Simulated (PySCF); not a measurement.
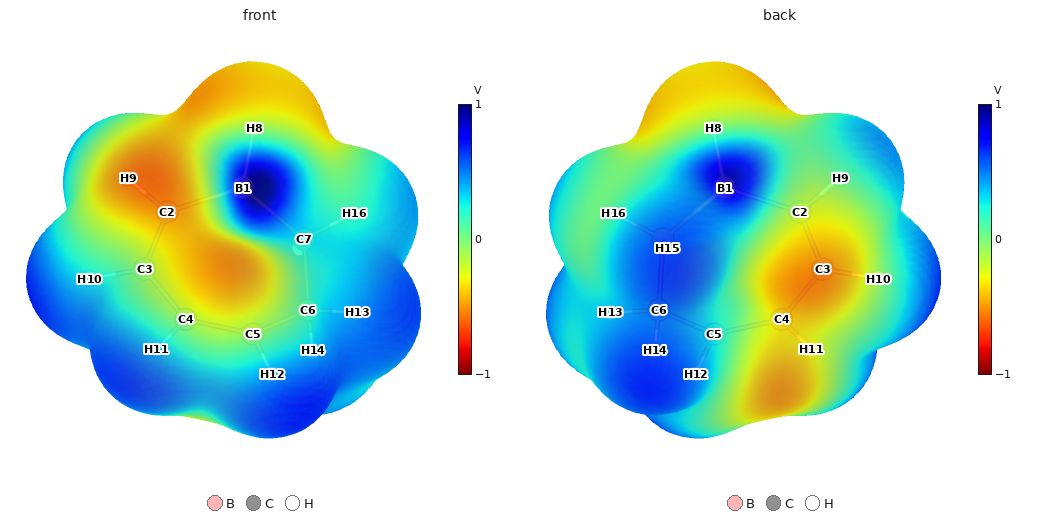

The picture shows: C6H9B (SMILES B1C=CC=CCC1). The electrostatic potential painted on the density surface at 0.002 e/bohr³, seen from the front and from behind; the colour scale runs from red (negative) to blue (positive).

Geometry: GFN2-xTB.

Level of theory: revPBE/pcSseg-1, SCF density, gas phase, non-relativistic in PySCF.

Input file:

```
{"job": {"kind": "nmr", "xc": "revPBE", "basis": "pcSseg-1", "pop": false}, "charge": 0, "multiplicity": 1}
B     -0.295272     1.612868    -0.146685
C      1.058191     1.373625     0.535373
C      1.746157     0.219363     0.574623
C      1.376746    -1.031647    -0.045643
C      0.182987    -1.485247    -0.437108
C     -1.204608    -0.954788    -0.266547
C     -1.468348     0.560929    -0.096292
H     -0.514881     2.670534    -0.608693
H      1.547913     2.230474     0.989837
H      2.728559     0.202041     1.037956
H      2.220001    -1.693843    -0.214907
H      0.177608    -2.465965    -0.903362
H     -1.776086    -1.309125    -1.130434
H     -1.618308    -1.483846     0.600156
H     -1.894556     0.718905     0.901533
H     -2.266102     0.835723    -0.789807
```

Launched as:

```sh
OMP_NUM_THREADS=1 python ens_run.py task.json out
```

Where is the surface potential most negative and most positive?

The most negative region (about −0.6 V, or −14 kcal/mol for a unit charge) lies over the π face of C2 and C3, the most positive (about +0.9 V, or +21 kcal/mol for a unit charge) over B1.

The revPBE/pcSseg-1 NMR shielding run behind this (16 atoms in its input) took 35 s of wall time on one thread of Arm Neoverse V1, with a peak memory of 0.59 GiB. The host was shared, so the time is rough.
